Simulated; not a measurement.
C4H7NO2: several calculations on one system

Part 1: Relaxation

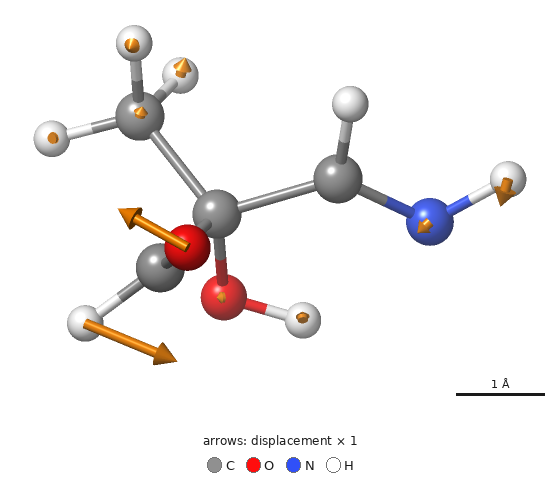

This is a relaxation of C4H7NO2. The starting structure is drawn; orange arrows show the displacements, at their true length. The two geometries are superimposed by the best rigid fit.

The picture is a ball-and-stick view, seen from a free direction.

The run was meant to prepare an end point of a later path (hydrogen shift) calculation, from a guessed geometry; whether the relaxed structure still is that end point isn't judged here.

Level of theory: RKS LDA/6-31G*.

The input:
```yaml
crystal:
  periodic: [false, false, false]
  atoms:
    - { symbol: C, position_ang: [-0.4608, -0.5472, 1.3792] }
    - { symbol: C, position_ang: [0.2545, -0.1881, 0.0921] }
    - { symbol: O, position_ang: [0.7263, -1.4057, -0.4607] }
    - { symbol: C, position_ang: [-0.5983, 0.464, -0.9326] }
    - { symbol: "N", position_ang: [-0.8253, -0.09, -2.1171] }
    - { symbol: C, position_ang: [1.4247, 0.744, 0.4236] }
    - { symbol: O, position_ang: [1.4273, 1.9525, 0.2982] }
    - { symbol: H, position_ang: [-1.3068, -1.1638, 1.1557] }
    - { symbol: H, position_ang: [0.1383, -0.9865, 2.1417] }
    - { symbol: H, position_ang: [-0.9108, 0.405, 1.8562] }
    - { symbol: H, position_ang: [0.541, -1.3612, -1.3865] }
    - { symbol: H, position_ang: [-1.1752, 1.3921, -0.6307] }
    - { symbol: H, position_ang: [-1.5288, 0.5161, -2.6689] }
    - { symbol: H, position_ang: [2.2812, 0.2395, 0.8787] }
basis:
  gaussian: { orbitals: "6-31G*" }
hamiltonian:
  xc: lda
relax:
  f_tol: 0.02
  max_steps: 50
```

Command:
```bash
dft run input.yaml --threads 2 --pin off --max-ram 3072MiB --backend cpu --events-out ev --progress --plain --runs-dir out
```

> Describe the change and its energy.

The largest move after the best rigid fit is that of H14, 1.17 Å. By element the largest moves are H 1.17 Å, O 0.96 Å, N 0.20 Å, C 0.13 Å. Some distances before and after: O3–H11 0.945 → 1.005 Å, C4–N5 1.327 → 1.273 Å, C1–H10 1.156 → 1.105 Å, N5–H13 1.080 → 1.031 Å. Bond angles that change, for instance: C2–C1–H9 116.1° → 108.7°, N5–C4–H12 119.5° → 126.8°, C1–C2–O3 106.5° → 113.2°. Among other motions, groups turn about C2–C6 by about 65°. Over 22 accepted moves (27 points after the start) the energy falls by 58.3 kJ/mol. The largest force component goes from 3.2 to 0.004 eV/Å. The line search rejected the trial steps at points 7, 11, 18, 23, 26 of the run, counted from 0.

Part 2: Relaxation

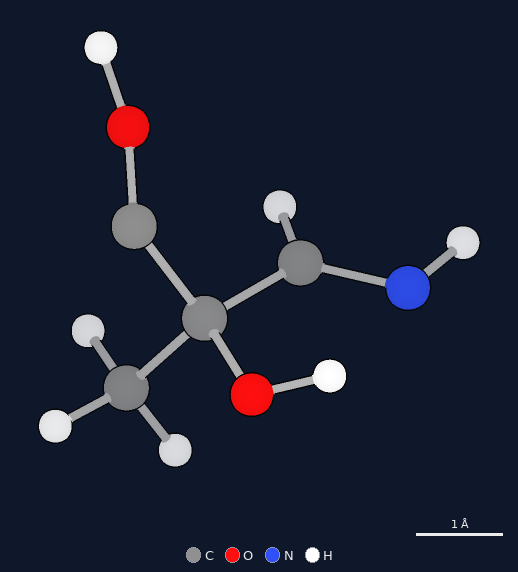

This is the input geometry for a relaxation of C4H7NO2. Style: ball-and-stick. Shown at a tilt.

The run was meant to prepare an end point of a later path (hydrogen shift) calculation, from a guessed geometry; whether the relaxed structure still is that end point isn't judged here.

Level of theory: RKS LDA/6-31G* in the program.

The input:
```yaml
crystal:
  periodic: [false, false, false]
  atoms:
    - { symbol: C, position_ang: [-0.4608, -0.5472, 1.3792] }
    - { symbol: C, position_ang: [0.2545, -0.1881, 0.0921] }
    - { symbol: O, position_ang: [0.7263, -1.4057, -0.4607] }
    - { symbol: C, position_ang: [-0.5983, 0.464, -0.9326] }
    - { symbol: "N", position_ang: [-0.8253, -0.09, -2.1171] }
    - { symbol: C, position_ang: [1.4247, 0.744, 0.4236] }
    - { symbol: O, position_ang: [1.4273, 1.9525, 0.2982] }
    - { symbol: H, position_ang: [-1.3068, -1.1638, 1.1557] }
    - { symbol: H, position_ang: [0.1383, -0.9865, 2.1417] }
    - { symbol: H, position_ang: [-0.9108, 0.405, 1.8562] }
    - { symbol: H, position_ang: [0.541, -1.3612, -1.3865] }
    - { symbol: H, position_ang: [-1.1752, 1.3921, -0.6307] }
    - { symbol: H, position_ang: [-1.5288, 0.5161, -2.6689] }
    - { symbol: H, position_ang: [1.77864, 2.87554, 0.36649] }
basis:
  gaussian: { orbitals: "6-31G*" }
hamiltonian:
  xc: lda
relax:
  f_tol: 0.02
  max_steps: 50
```

Launched with:
```bash
dft run input.yaml --threads 2 --pin off --max-ram 3072MiB --backend cpu --events-out ev --progress --plain --runs-dir out
```

### Predict the outcome.

The energy falls by 51.8 kcal/mol in 12 accepted moves (13 points after the start). Largest force component: 5.9 eV/Å at the start, 0.0084 eV/Å at the end. The line search rejected the trial step at point 11 of the run, counted from 0. The largest move after the best rigid fit is that of H14, 0.62 Å. By element the largest moves are H 0.62 Å, O 0.48 Å, C 0.21 Å, N 0.07 Å. Among the contacts that change: C6–O7 1.215 → 1.322 Å, O3–H11 0.945 → 1.001 Å, C4–N5 1.327 → 1.276 Å, C1–H10 1.156 → 1.105 Å. Bond angles that change, for instance: C6–O7–H14 157.1° → 107.2°, C2–C6–O7 125.8° → 107.5°, C1–C2–C6 108.7° → 101.7°. Among other motions, groups turn about C2–C6 by about 25°.

Step by step:

| step | E − E(0), kcal/mol | largest force component, eV/Å | note |
| --- | --- | --- | --- |
| 0 | 0.00 | 5.8680 |  |
| 1 | -23.08 | 3.4873 |  |
| 2 | -34.36 | 2.7620 |  |
| 3 | -46.59 | 0.9594 |  |
| 4 | -47.50 | 1.1182 |  |
| 5 | -48.19 | 1.3406 |  |
| 6 | -50.70 | 0.2667 |  |
| 7 | -51.28 | 0.2661 |  |
| 8 | -51.50 | 0.4453 |  |
| 9 | -51.65 | 0.3564 |  |
| 10 | -51.75 | 0.1505 |  |
| 11 | -51.74 | 0.0918 | rejected |
| 12 | -51.79 | 0.0467 |  |
| 13 | -51.79 | 0.0084 |  |

Final geometry:

```xyz
14

C    -0.3798   -0.3609    1.3404
C     0.2851   -0.1763   -0.0313
O     0.7112   -1.3972   -0.5311
C    -0.6580    0.4705   -0.9917
N    -0.8590   -0.1437   -2.0916
C     1.4730    0.7035    0.3175
O     1.0141    1.9251    0.5313
H    -1.1089   -1.1853    1.2520
H     0.3880   -0.6527    2.0825
H    -0.8760    0.5647    1.6838
H     0.2865   -1.4323   -1.4372
H    -1.0812    1.4535   -0.7061
H    -1.4846    0.3648   -2.7354
H     1.7743    2.4730    0.8335
```

After the run, drawn alike:

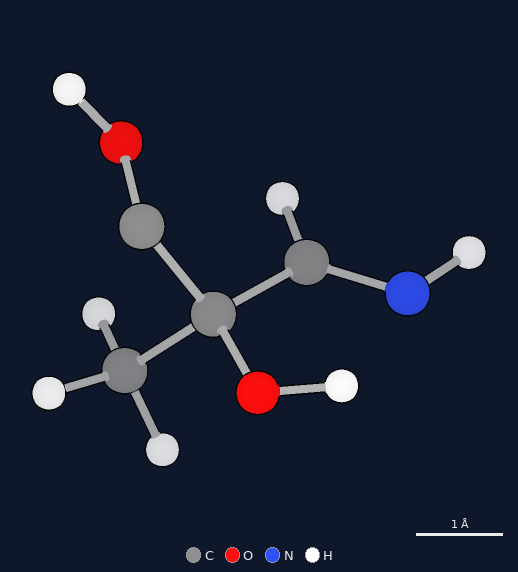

Part 3: Path

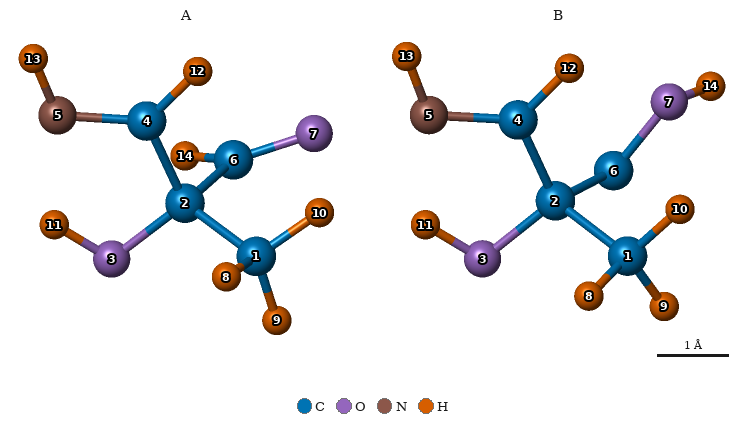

The two relaxed end points of a path for C$_{4}$H$_{7}$NO$_{2}$. Style: ball-and-stick. Shown from a free direction.

All numbers below come from RKS LDA/6-31G*.

Set-up: 5 movable images; climbing image; force threshold 0.05 eV/Å; iteration limit 60.

Start:
```xyz
14

C    -0.5690   -0.4400    1.4052
C     0.2315   -0.2283    0.1350
O     0.7757   -1.3983   -0.3682
C    -0.6106    0.4300   -0.9214
N    -0.6249   -0.1474   -2.0557
C     1.3678    0.7635    0.4029
O     1.3133    1.6678    1.2043
H    -1.5002   -0.9949    1.1979
H     0.0410   -1.0263    2.1145
H    -0.7995    0.5368    1.8672
H     0.4461   -1.4221   -1.3174
H    -1.1406    1.3630   -0.6458
H    -1.2157    0.3233   -2.7577
H     2.2724    0.5436   -0.2319
```

End:
```xyz
14

C    -0.4853   -0.4513    1.3699
C     0.2394   -0.4229    0.0164
O     0.4181   -1.7110   -0.4643
C    -0.5248    0.3930   -0.9738
N    -0.8188   -0.1792   -2.0754
C     1.5732    0.1978    0.3935
O     1.3700    1.4899    0.5874
H    -1.3659   -1.1092    1.2657
H     0.1862   -0.8864    2.1349
H    -0.7893    0.5603    1.6939
H     0.0193   -1.6683   -1.3818
H    -0.7441    1.4452   -0.7058
H    -1.3092    0.4396   -2.7395
H     2.2185    1.8732    0.9078
```

### Predict the minimum-energy path and its barrier.

The highest point, image 5, lies 256.5 kJ/mol above the start and 4.4 kJ/mol above the end; the end is at +252.0 kJ/mol relative to the start. A hydrogen atom shifts from one atom to another. Breaking: C6–H14 (1.13 → 1.87 at the top → 1.87 Å). Forming: O7–H14 (2.06 → 0.99 at the top → 0.98 Å). The band is converged. At the top, the vibrational analysis gives one imaginary mode (93i cm⁻¹), as a transition state must have.

Energies of the converged images:

```json
{"image": "0", "path (Å)": "0.00", "E (kJ/mol)": "0.0"}
{"image": "1", "path (Å)": "1.08", "E (kJ/mol)": "4.5"}
{"image": "2", "path (Å)": "2.16", "E (kJ/mol)": "12.0"}
{"image": "3", "path (Å)": "3.24", "E (kJ/mol)": "184.1"}
{"image": "4", "path (Å)": "4.32", "E (kJ/mol)": "249.4"}
{"image": "5", "path (Å)": "5.40", "E (kJ/mol)": "256.5"}
{"image": "6", "path (Å)": "6.39", "E (kJ/mol)": "252.0"}
```

The geometry at the top of the path:

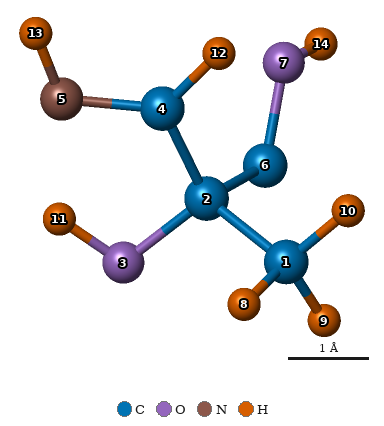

The run took 2.3 min on 2 threads of Arm Neoverse V1, on a shared host, peak memory 0.16 GiB.
